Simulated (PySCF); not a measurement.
# TMS (C₄H₁₂Si): NMR shifts at several levels of theory, part 2 of 2

PySCF 2.14.0. Atoms count from 0. Earlier steps stand in the parts before.

### 8 Nuclear shieldings: wB97X/6-31++G**

Job settings and geometry (Å):

```
{"job": {"kind": "nmr", "xc": "wB97X", "basis": "6-31++G**", "pop": false}, "charge": 0, "multiplicity": 1}
C     -0.406572    -1.213421    -1.419378
Si    -0.001168    -0.000673    -0.001754
C      0.008130     1.785545    -0.675355
C     -1.319794    -0.154927     1.370252
C      1.716091    -0.415535     0.721562
H     -1.379676    -1.003559    -1.853159
H     -0.418731    -2.241638    -1.070248
H      0.327027    -1.147965    -2.217335
H      0.242457     2.501867     0.106393
H     -0.958122     2.057909    -1.089187
H      0.746490     1.907664    -1.462097
H     -2.312057     0.075313     0.994143
H     -1.350945    -1.160472     1.779082
H     -1.116988     0.525824     2.191677
H      1.746276    -1.426357     1.117085
H      2.493128    -0.336762    -0.032799
H      1.977455     0.259220     1.531210
```

Method: GIAO wB97X/6-31++G** NMR shielding, non-relativistic, gas phase.

Standard output:

```text
coarse grid: 13408 points
cycle   1  E = -449.1617817743  dE =  1.709e-01  |g| = 3.290e-01  |ddm| = 3.409e+00
cycle   2  E = -449.1832591998  dE = -2.148e-02  |g| = 1.856e-01  |ddm| = 6.608e-01
cycle   3  E = -449.1921382717  dE = -8.879e-03  |g| = 2.246e-02  |ddm| = 1.881e-01
cycle   4  E = -449.1923391148  dE = -2.008e-04  |g| = 1.992e-03  |ddm| = 7.144e-02
cycle   5  E = -449.1923409825  dE = -1.868e-06  |g| = 7.021e-04  |ddm| = 1.089e-02
final grid: 121224 points
cycle   6  E = -449.1406764575  dE = -7.607e-05  |g| = 4.011e-03  |ddm| = 5.375e-02
cycle   7  E = -449.1406800895  dE = -3.632e-06  |g| = 2.514e-03  |ddm| = 1.134e-02
cycle   8  E = -449.1406816293  dE = -1.540e-06  |g| = 2.585e-04  |ddm| = 2.167e-03
cycle   9  E = -449.1406816644  dE = -3.507e-08  |g| = 3.639e-05  |ddm| = 1.391e-03
cycle  10  E = -449.1406816650  dE = -6.380e-10  |g| = 1.241e-05  |ddm| = 1.792e-04
converged SCF energy = -449.1406816650

GIAO shielding tensors (ppm)
atom      isotropic    diamagn.    paramagn.     s11        s22        s33       span
  0 C      200.730     260.362     -59.631    197.648    197.720    206.823      9.174
  1 Si     414.178     871.575    -457.397    413.953    414.149    414.431      0.478
  2 C      200.686     260.333     -59.647    197.582    197.669    206.807      9.225
  3 C      200.691     260.347     -59.655    197.602    197.653    206.819      9.216
  4 C      200.686     260.340     -59.655    197.569    197.669    206.820      9.250
  5 H       31.960      33.020      -1.060     27.567     29.397     38.916     11.349
  6 H       31.957      33.015      -1.058     27.561     29.388     38.921     11.360
  7 H       31.962      33.024      -1.062     27.571     29.400     38.913     11.342
  8 H       31.964      33.023      -1.059     27.573     29.403     38.916     11.343
  9 H       31.962      33.018      -1.056     27.575     29.395     38.917     11.342
 10 H       31.964      33.022      -1.058     27.574     29.399     38.918     11.344
 11 H       31.965      33.023      -1.058     27.573     29.395     38.928     11.355
 12 H       31.960      33.019      -1.059     27.569     29.391     38.920     11.351
 13 H       31.962      33.031      -1.069     27.575     29.405     38.905     11.330
 14 H       31.963      33.024      -1.061     27.576     29.393     38.919     11.343
 15 H       31.964      33.022      -1.058     27.572     29.397     38.923     11.352
 16 H       31.966      33.031      -1.065     27.578     29.406     38.913     11.336
```

It took 23 s on 1 thread of Intel Xeon at 2.30GHz, shared host; peak memory 0.93 GiB.

This run: δ C0 0.0, Si1 0.0, H5 0.00 ppm (means over like atoms).

### 9 Nuclear shieldings: X3LYP/6-31++G**

Settings changed since step 8:

```diff
@@ -1,2 +1,2 @@
-{"job": {"kind": "nmr", "xc": "wB97X", "basis": "6-31++G**", "pop": false}, "charge": 0, "multiplicity": 1}
+{"job": {"kind": "nmr", "xc": "X3LYP", "basis": "6-31++G**", "pop": false}, "charge": 0, "multiplicity": 1}
 C     -0.406572    -1.213421    -1.419378
```

Level: GIAO X3LYP/6-31++G** NMR shielding, non-relativistic, gas phase.

Standard output:

```text
coarse grid: 13408 points
cycle   1  E = -449.0145239835  dE =  1.179e-02  |g| = 6.435e-01  |ddm| = 3.440e+00
cycle   2  E = -448.9767140003  dE =  3.781e-02  |g| = 7.314e-01  |ddm| = 1.485e+00
cycle   3  E = -449.1250548054  dE = -1.483e-01  |g| = 1.972e-02  |ddm| = 8.779e-01
cycle   4  E = -449.1251454513  dE = -9.065e-05  |g| = 1.197e-02  |ddm| = 7.113e-02
cycle   5  E = -449.1251909012  dE = -4.545e-05  |g| = 4.261e-04  |ddm| = 2.525e-02
cycle   6  E = -449.1251909604  dE = -5.918e-08  |g| = 6.883e-05  |ddm| = 9.340e-04
final grid: 121224 points
cycle   7  E = -449.0747007907  dE = -2.423e-05  |g| = 6.948e-03  |ddm| = 1.226e-01
cycle   8  E = -449.0746959901  dE =  4.801e-06  |g| = 8.199e-03  |ddm| = 1.761e-02
cycle   9  E = -449.0747140118  dE = -1.802e-05  |g| = 6.469e-05  |ddm| = 9.177e-03
cycle  10  E = -449.0747140128  dE = -1.045e-09  |g| = 2.902e-05  |ddm| = 3.467e-04
cycle  11  E = -449.0747140130  dE = -1.894e-10  |g| = 1.358e-05  |ddm| = 6.828e-05
converged SCF energy = -449.0747140130

GIAO shielding tensors (ppm)
atom      isotropic    diamagn.    paramagn.     s11        s22        s33       span
  0 C      194.693     261.195     -66.501    191.124    191.207    201.749     10.626
  1 Si     404.503     871.740    -467.237    404.270    404.478    404.760      0.490
  2 C      194.652     261.181     -66.528    191.060    191.148    201.750     10.690
  3 C      194.656     261.194     -66.538    191.084    191.124    201.762     10.678
  4 C      194.652     261.190     -66.538    191.044    191.153    201.758     10.714
  5 H       31.950      33.295      -1.345     27.797     29.534     38.520     10.724
  6 H       31.947      33.291      -1.344     27.791     29.527     38.524     10.733
  7 H       31.952      33.300      -1.348     27.801     29.539     38.517     10.716
  8 H       31.955      33.303      -1.349     27.803     29.541     38.520     10.716
  9 H       31.953      33.298      -1.345     27.805     29.533     38.520     10.716
 10 H       31.955      33.301      -1.346     27.805     29.538     38.522     10.717
 11 H       31.956      33.301      -1.346     27.803     29.533     38.530     10.727
 12 H       31.951      33.299      -1.349     27.799     29.529     38.524     10.724
 13 H       31.952      33.311      -1.359     27.805     29.543     38.508     10.703
 14 H       31.953      33.303      -1.350     27.806     29.531     38.522     10.717
 15 H       31.954      33.303      -1.349     27.802     29.535     38.526     10.724
 16 H       31.956      33.310      -1.354     27.808     29.544     38.517     10.710
```

It took 19 s on 1 thread of Intel Xeon at 2.30GHz, shared host; peak memory 0.9 GiB.

In short: δ C0 0.0, Si1 0.0, H5 0.00 ppm (means over like atoms).

### 10 Nuclear shieldings: PW91/6-31++G**

Settings changed since step 9:

```diff
@@ -1,2 +1,2 @@
-{"job": {"kind": "nmr", "xc": "X3LYP", "basis": "6-31++G**", "pop": false}, "charge": 0, "multiplicity": 1}
+{"job": {"kind": "nmr", "xc": "PW91", "basis": "6-31++G**", "pop": false}, "charge": 0, "multiplicity": 1}
 C     -0.406572    -1.213421    -1.419378
```

With the program's defaults for keys left out, this is: GIAO PW91/6-31++G** NMR shielding, non-relativistic, gas phase.

Standard output:

```text
coarse grid: 13408 points
cycle   1  E = -448.9531501765  dE = -1.826e-02  |g| = 8.404e-01  |ddm| = 3.503e+00
cycle   2  E = -448.6976705760  dE =  2.555e-01  |g| = 1.239e+00  |ddm| = 2.424e+00
cycle   3  E = -449.1455938314  dE = -4.479e-01  |g| = 4.522e-02  |ddm| = 1.663e+00
cycle   4  E = -449.1460468792  dE = -4.530e-04  |g| = 2.775e-02  |ddm| = 1.892e-01
cycle   5  E = -449.1462948038  dE = -2.479e-04  |g| = 5.397e-04  |ddm| = 6.096e-02
cycle   6  E = -449.1462948833  dE = -7.944e-08  |g| = 2.386e-04  |ddm| = 4.015e-03
final grid: 121224 points
cycle   7  E = -449.0770292338  dE = -2.733e-05  |g| = 1.380e-02  |ddm| = 1.758e-01
cycle   8  E = -449.0769619078  dE =  6.733e-05  |g| = 2.094e-02  |ddm| = 3.621e-02
cycle   9  E = -449.0770805539  dE = -1.186e-04  |g| = 2.277e-04  |ddm| = 2.297e-02
cycle  10  E = -449.0770805649  dE = -1.106e-08  |g| = 9.825e-05  |ddm| = 9.701e-04
cycle  11  E = -449.0770805677  dE = -2.784e-09  |g| = 2.429e-05  |ddm| = 1.998e-04
cycle  12  E = -449.0770805678  dE = -1.378e-10  |g| = 1.065e-05  |ddm| = 4.443e-05
converged SCF energy = -449.0770805678

GIAO shielding tensors (ppm)
atom      isotropic    diamagn.    paramagn.     s11        s22        s33       span
  0 C      194.253     262.575     -68.322    190.361    190.445    201.953     11.592
  1 Si     393.545     872.892    -479.347    393.305    393.525    393.807      0.501
  2 C      194.214     262.569     -68.355    190.302    190.392    201.950     11.648
  3 C      194.220     262.582     -68.362    190.328    190.370    201.962     11.634
  4 C      194.214     262.580     -68.365    190.286    190.398    201.959     11.673
  5 H       31.786      33.293      -1.507     27.633     29.398     38.327     10.694
  6 H       31.783      33.288      -1.505     27.628     29.390     38.331     10.703
  7 H       31.788      33.298      -1.510     27.638     29.402     38.324     10.686
  8 H       31.791      33.299      -1.509     27.640     29.404     38.327     10.687
  9 H       31.788      33.297      -1.508     27.641     29.396     38.328     10.686
 10 H       31.791      33.299      -1.508     27.641     29.402     38.329     10.688
 11 H       31.791      33.300      -1.508     27.639     29.397     38.338     10.699
 12 H       31.787      33.297      -1.511     27.636     29.392     38.331     10.695
 13 H       31.788      33.307      -1.519     27.642     29.406     38.315     10.673
 14 H       31.789      33.302      -1.514     27.642     29.394     38.330     10.688
 15 H       31.790      33.301      -1.511     27.638     29.398     38.333     10.695
 16 H       31.792      33.307      -1.515     27.645     29.408     38.325     10.680
```

Wall time 24 s (1 thread of Intel Xeon at 2.30GHz, shared host); peak memory 0.8 GiB.

In short: δ C0 0.0, Si1 0.0, H5 0.00 ppm (means over like atoms).

### 11 Shielding tensors: HF/def2-SVPD

Settings changed since step 10:

```diff
@@ -1,2 +1,2 @@
-{"job": {"kind": "nmr", "xc": "PW91", "basis": "6-31++G**", "pop": false}, "charge": 0, "multiplicity": 1}
+{"job": {"kind": "nmr", "xc": "HF", "basis": "def2-SVPD", "pop": false}, "charge": 0, "multiplicity": 1}
 C     -0.406572    -1.213421    -1.419378
```

Method: GIAO HF/def2-SVPD NMR shielding, non-relativistic, gas phase.

Standard output:

```text
final grid: 121224 points
cycle   1  E = -447.1870828727  dE =  3.029e-01  |g| = 3.445e-01  |ddm| = 4.845e+00
cycle   2  E = -447.2321644714  dE = -4.508e-02  |g| = 8.507e-02  |ddm| = 8.272e-01
cycle   3  E = -447.2358169352  dE = -3.652e-03  |g| = 1.077e-02  |ddm| = 4.164e-01
cycle   4  E = -447.2358784796  dE = -6.154e-05  |g| = 3.568e-03  |ddm| = 4.499e-02
cycle   5  E = -447.2358841037  dE = -5.624e-06  |g| = 7.076e-04  |ddm| = 1.339e-02
cycle   6  E = -447.2358844699  dE = -3.662e-07  |g| = 1.275e-04  |ddm| = 2.681e-03
cycle   7  E = -447.2358844817  dE = -1.174e-08  |g| = 1.793e-05  |ddm| = 5.539e-04
cycle   8  E = -447.2358844818  dE = -1.886e-10  |g| = 6.107e-06  |ddm| = 9.947e-05
converged SCF energy = -447.2358844818

GIAO shielding tensors (ppm)
atom      isotropic    diamagn.    paramagn.     s11        s22        s33       span
  0 C      199.275     251.056     -51.781    198.149    198.211    201.465      3.315
  1 Si     429.976     875.800    -445.824    429.655    429.945    430.327      0.672
  2 C      199.234     250.957     -51.723    198.084    198.170    201.448      3.364
  3 C      199.237     251.012     -51.776    198.101    198.146    201.462      3.360
  4 C      199.234     250.984     -51.750    198.076    198.166    201.458      3.382
  5 H       32.369      31.188       1.181     28.190     29.544     39.374     11.184
  6 H       32.366      31.194       1.172     28.184     29.536     39.378     11.194
  7 H       32.370      31.205       1.165     28.192     29.548     39.370     11.178
  8 H       32.373      31.230       1.142     28.194     29.552     39.372     11.178
  9 H       32.372      31.198       1.174     28.198     29.543     39.374     11.175
 10 H       32.374      31.207       1.167     28.198     29.549     39.375     11.176
 11 H       32.374      31.209       1.165     28.195     29.543     39.384     11.188
 12 H       32.369      31.206       1.163     28.192     29.539     39.377     11.184
 13 H       32.371      31.223       1.148     28.197     29.554     39.361     11.164
 14 H       32.372      31.210       1.162     28.199     29.541     39.375     11.177
 15 H       32.374      31.210       1.164     28.196     29.546     39.379     11.183
 16 H       32.374      31.238       1.136     28.198     29.555     39.370     11.171
```

Run time: 9.4 s. Hardware: 1 thread of Intel Xeon at 2.30GHz, shared host; peak memory 1.1 GiB.

This run: δ C0 0.0, Si1 0.0, H5 0.00 ppm (means over like atoms).

### 12 Shielding tensors: LDA/def2-SVPD

Settings changed since step 11:

```diff
@@ -1,2 +1,2 @@
-{"job": {"kind": "nmr", "xc": "HF", "basis": "def2-SVPD", "pop": false}, "charge": 0, "multiplicity": 1}
+{"job": {"kind": "nmr", "xc": "LDA", "basis": "def2-SVPD", "pop": false}, "charge": 0, "multiplicity": 1}
 C     -0.406572    -1.213421    -1.419378
```

Level: GIAO LDA/def2-SVPD NMR shielding, non-relativistic, gas phase.

Standard output:

```text
coarse grid: 13408 points
cycle   1  E = -446.0116225778  dE = -4.855e-02  |g| = 8.389e-01  |ddm| = 5.653e+00
cycle   2  E = -445.7384721937  dE =  2.732e-01  |g| = 1.276e+00  |ddm| = 2.250e+00
cycle   3  E = -446.2013918771  dE = -4.629e-01  |g| = 4.260e-02  |ddm| = 1.427e+00
cycle   4  E = -446.2017079686  dE = -3.161e-04  |g| = 3.056e-02  |ddm| = 1.371e-01
cycle   5  E = -446.2020053532  dE = -2.974e-04  |g| = 8.106e-04  |ddm| = 6.460e-02
cycle   6  E = -446.2020055218  dE = -1.686e-07  |g| = 2.164e-04  |ddm| = 1.586e-03
final grid: 121224 points
cycle   7  E = -446.2819255685  dE = -5.017e-05  |g| = 5.329e-03  |ddm| = 1.318e-01
cycle   8  E = -446.2819146375  dE =  1.093e-05  |g| = 8.356e-03  |ddm| = 1.468e-02
cycle   9  E = -446.2819330759  dE = -1.844e-05  |g| = 1.205e-04  |ddm| = 9.105e-03
cycle  10  E = -446.2819330781  dE = -2.208e-09  |g| = 8.376e-05  |ddm| = 3.756e-04
cycle  11  E = -446.2819330799  dE = -1.804e-09  |g| = 2.473e-05  |ddm| = 1.202e-04
cycle  12  E = -446.2819330801  dE = -1.673e-10  |g| = 4.106e-06  |ddm| = 3.636e-05
converged SCF energy = -446.2819330801

GIAO shielding tensors (ppm)
atom      isotropic    diamagn.    paramagn.     s11        s22        s33       span
  0 C      191.500     226.981     -35.481    188.610    188.686    197.204      8.594
  1 Si     358.630     860.572    -501.943    358.225    358.621    359.044      0.819
  2 C      191.451     226.837     -35.387    188.530    188.641    197.181      8.651
  3 C      191.454     226.889     -35.435    188.556    188.612    197.193      8.637
  4 C      191.449     226.861     -35.412    188.520    188.638    197.190      8.670
  5 H       31.384      27.809       3.576     27.458     28.769     37.926     10.469
  6 H       31.382      27.825       3.557     27.452     28.762     37.931     10.479
  7 H       31.386      27.820       3.566     27.461     28.774     37.924     10.463
  8 H       31.389      27.846       3.543     27.464     28.777     37.925     10.461
  9 H       31.387      27.821       3.566     27.467     28.768     37.925     10.458
 10 H       31.389      27.824       3.565     27.466     28.773     37.927     10.460
 11 H       31.389      27.836       3.553     27.462     28.767     37.937     10.475
 12 H       31.385      27.825       3.559     27.461     28.764     37.930     10.469
 13 H       31.387      27.826       3.561     27.467     28.780     37.913     10.446
 14 H       31.387      27.828       3.559     27.467     28.766     37.927     10.460
 15 H       31.388      27.829       3.559     27.464     28.770     37.931     10.467
 16 H       31.391      27.847       3.543     27.468     28.781     37.923     10.455
```

Wall time 20 s (1 thread of Intel Xeon at 2.30GHz, shared host); peak memory 1.1 GiB.

This run: δ C0 0.0, Si1 0.0, H5 0.00 ppm (means over like atoms).

### 13 Nuclear shieldings: PBE/def2-SVPD

Settings changed since step 12:

```diff
@@ -1,2 +1,2 @@
-{"job": {"kind": "nmr", "xc": "LDA", "basis": "def2-SVPD", "pop": false}, "charge": 0, "multiplicity": 1}
+{"job": {"kind": "nmr", "xc": "PBE", "basis": "def2-SVPD", "pop": false}, "charge": 0, "multiplicity": 1}
 C     -0.406572    -1.213421    -1.419378
```

Method: GIAO PBE/def2-SVPD NMR shielding, non-relativistic, gas phase.

Standard output:

```text
coarse grid: 13408 points
cycle   1  E = -448.3376111678  dE = -6.007e-02  |g| = 8.020e-01  |ddm| = 5.575e+00
cycle   2  E = -448.1105052504  dE =  2.271e-01  |g| = 1.185e+00  |ddm| = 2.166e+00
cycle   3  E = -448.5124438572  dE = -4.019e-01  |g| = 4.234e-02  |ddm| = 1.378e+00
cycle   4  E = -448.5127844670  dE = -3.406e-04  |g| = 2.833e-02  |ddm| = 1.294e-01
cycle   5  E = -448.5130411672  dE = -2.567e-04  |g| = 5.920e-04  |ddm| = 5.691e-02
cycle   6  E = -448.5130412522  dE = -8.498e-08  |g| = 1.929e-04  |ddm| = 2.374e-03
final grid: 121224 points
cycle   7  E = -448.5925575815  dE = -2.743e-05  |g| = 1.478e-02  |ddm| = 1.283e-01
cycle   8  E = -448.5924808923  dE =  7.669e-05  |g| = 2.247e-02  |ddm| = 4.206e-02
cycle   9  E = -448.5926154033  dE = -1.345e-04  |g| = 2.387e-04  |ddm| = 2.489e-02
cycle  10  E = -448.5926154166  dE = -1.324e-08  |g| = 1.098e-04  |ddm| = 6.602e-04
cycle  11  E = -448.5926154202  dE = -3.625e-09  |g| = 2.027e-05  |ddm| = 2.225e-04
cycle  12  E = -448.5926154203  dE = -8.140e-11  |g| = 1.122e-05  |ddm| = 4.077e-05
converged SCF energy = -448.5926154203

GIAO shielding tensors (ppm)
atom      isotropic    diamagn.    paramagn.     s11        s22        s33       span
  0 C      190.539     234.367     -43.828    188.188    188.259    195.170      6.982
  1 Si     366.982     867.453    -500.471    366.605    366.976    367.365      0.760
  2 C      190.488     234.229     -43.741    188.109    188.210    195.144      7.035
  3 C      190.488     234.283     -43.794    188.132    188.180    195.154      7.022
  4 C      190.486     234.255     -43.770    188.099    188.207    195.151      7.052
  5 H       31.777      28.991       2.786     27.983     29.233     38.115     10.131
  6 H       31.774      29.008       2.767     27.978     29.225     38.119     10.141
  7 H       31.779      29.005       2.774     27.986     29.237     38.112     10.126
  8 H       31.781      29.034       2.747     27.989     29.240     38.115     10.126
  9 H       31.779      29.004       2.775     27.992     29.231     38.114     10.122
 10 H       31.781      29.009       2.773     27.991     29.236     38.116     10.125
 11 H       31.781      29.019       2.762     27.988     29.230     38.126     10.138
 12 H       31.777      29.011       2.767     27.986     29.227     38.119     10.133
 13 H       31.779      29.015       2.764     27.992     29.242     38.103     10.111
 14 H       31.779      29.013       2.766     27.992     29.229     38.116     10.124
 15 H       31.781      29.015       2.766     27.989     29.233     38.120     10.131
 16 H       31.783      29.038       2.745     27.993     29.243     38.112     10.120
```

It took 27 s on 1 thread of Intel Xeon at 2.30GHz, shared host; peak memory 1.1 GiB.

In short: δ C0 0.0, Si1 0.0, H5 0.00 ppm (means over like atoms).

### 14 Comparing the runs: NMR shifts

Isotropic shieldings (ppm), means over like atoms, with basis size and wall time:

| run | C0 | H5 | Si1 | functions | time |
| --- | --- | --- | --- | --- | --- |
| wB97X-D/6-31++G** | 198.9 | 31.97 | 410.2 | 166 | 19 s |
| LC-wPBE/6-31++G** | 202.7 | 31.93 | 411.9 | 166 | 26 s |
| HSE06/6-31++G** | 197.9 | 31.85 | 407.5 | 166 | 36 s |
| revPBE/6-31++G** | 194.7 | 31.91 | 394.7 | 166 | 23 s |
| OLYP/6-31++G** | 194.6 | 31.93 | 392.2 | 166 | 23 s |
| HCTH407/6-31++G** | 194.3 | 31.85 | 392.0 | 166 | 29 s |
| wB97X/6-31++G** | 200.7 | 31.96 | 414.2 | 166 | 23 s |
| X3LYP/6-31++G** | 194.7 | 31.95 | 404.5 | 166 | 19 s |
| PW91/6-31++G** | 194.2 | 31.79 | 393.5 | 166 | 24 s |
| HF/def2-SVPD | 199.2 | 32.37 | 430.0 | 200 | 9.4 s |
| LDA/def2-SVPD | 191.5 | 31.39 | 358.6 | 200 | 20 s |
| PBE/def2-SVPD | 190.5 | 31.78 | 367.0 | 200 | 27 s |

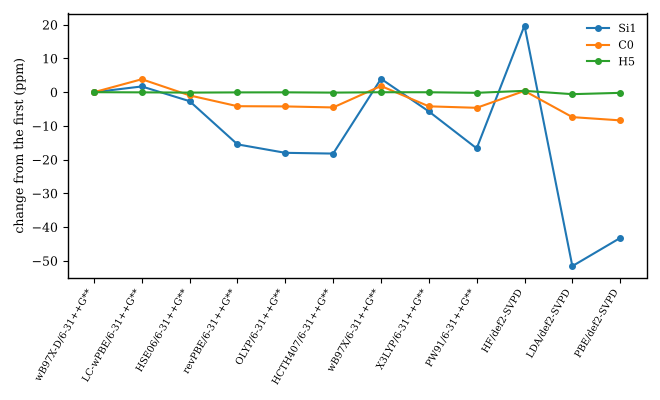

How the tabulated atoms move from run to run.

### 15 Summary of results

What follows sums up all 2 parts.

| quantity | value |
| --- | --- |
| shieldings of C, H, Si (wB97X-D/6-31++G**, a mean where the table joins atoms) | C0 198.9, H5 32.0, Si1 410.2 ppm |
| range of the shielding of Si1 | 358.6 to 430.0 ppm |

Single values in the summary come from the first run of each kind that ended normally (wB97X-D/6-31++G**), which need not be the best level. Across the 12 runs the shielding of Si1 moves most, between 358.6 (LDA/def2-SVPD) and 430.0 ppm (HF/def2-SVPD).
